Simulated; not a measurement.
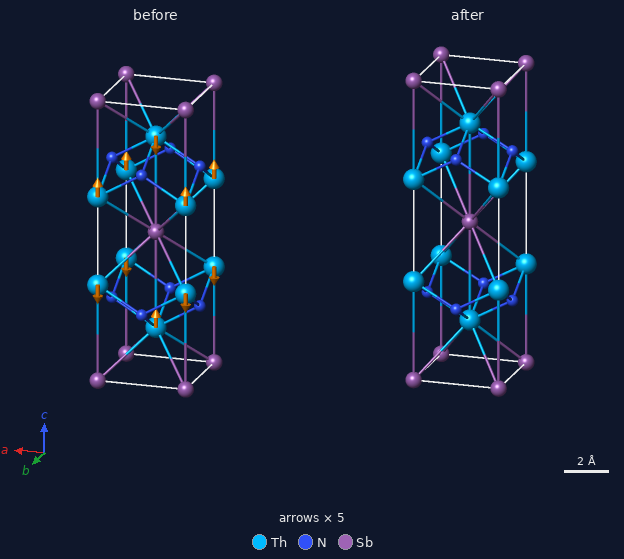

The structure of solid Th$_{2}$SbN$_{2}$ (built on the La2O2Te type) (coarse preliminary run) before (left) and after (right) a relaxation, at one scale. The orange arrows give the displacements (the part carried along by the change of the cell is left out), 5 times their true length.

The picture is a ball-and-stick view of the conventional cell (2 times the calculation's cell), seen from a free direction. Lengths and directions refer to the drawn axes.

Level of theory: DFT PBEsol, scalar-relativistic, plane waves, PAW.

Input file:
```yaml
crystal:
  lattice:
    - [-2.1218370588, 2.1218370588, 6.7466178326]
    - [2.1218370588, -2.1218370588, 6.7466178326]
    - [2.1218370588, 2.1218370588, -6.7466178326]
  atoms:
    - { symbol: Th, position: [0.342, 0.342, 0.0] }
    - { symbol: Th, position: [0.658, 0.658, 0.0] }
    - { symbol: "N", position: [0.75, 0.25, 0.5] }
    - { symbol: "N", position: [0.25, 0.75, 0.5] }
    - { symbol: Sb, position: [0.0, 0.0, 0.0] }
basis:
  ecutwfc: 420
  ecutrho_ratio: 4
kpoints:
  mp_grid: { grid: [6, 6, 6] }
hamiltonian:
  xc: pbesol
scf:
  occupations: { method: gaussian, width: 0.05 }
output:
  forces: true
  stress: true
  eigenvalues: true
relax:
  f_tol: 0.04
  max_steps: 40
  cell: { stress_tol: 0.4, fix: [volume] }
```

Run as
```bash
dft run input.yaml --threads 4 --pin off --max-ram 8192MiB --backend cpu --events-out ev --progress --plain --runs-dir out
```

> Describe what moved and what it gained.

The energy falls by 0.757 eV per cell of the calculation in 4 accepted moves (5 points after the start). Largest force component: 3.1 eV/Å at the start, 0.033 eV/Å at the end. The pressure goes from −14.73 to −6.09 GPa. The SCF was repeated once at an unchanged geometry on a basis and grid sized afresh for the cell, which shifted the energy by 6.6 meV per cell of the calculation at most. The largest moves relative to the cell, 0.19 Å, are those of Th1 and Th2. Th1 goes along −c. N and Sb stay in place. The drawn cell changes at constant volume: a = b 4.244 → 4.101 Å (−3.4 %), c 13.493 → 14.445 Å (+7.1 %). Some distances before and after: Th1–Sb5 4.615 → 4.754 Å, Th1–Sb5 (another image) 3.681 → 3.809 Å, Th1–N3 2.458 → 2.348 Å. Bond angles that change, for instance: Th1–N4–Th1 119.3° → 121.8°. The space group stays I4/mmm (No. 139).

Cost: a run of the PBEsol fixed-volume relaxation behind this (5 atoms in its input) took 12 s (wall time) on 4 threads of Arm Neoverse V2, with a peak memory of 0.52 GiB. The host was shared with other jobs. The program was a development build.
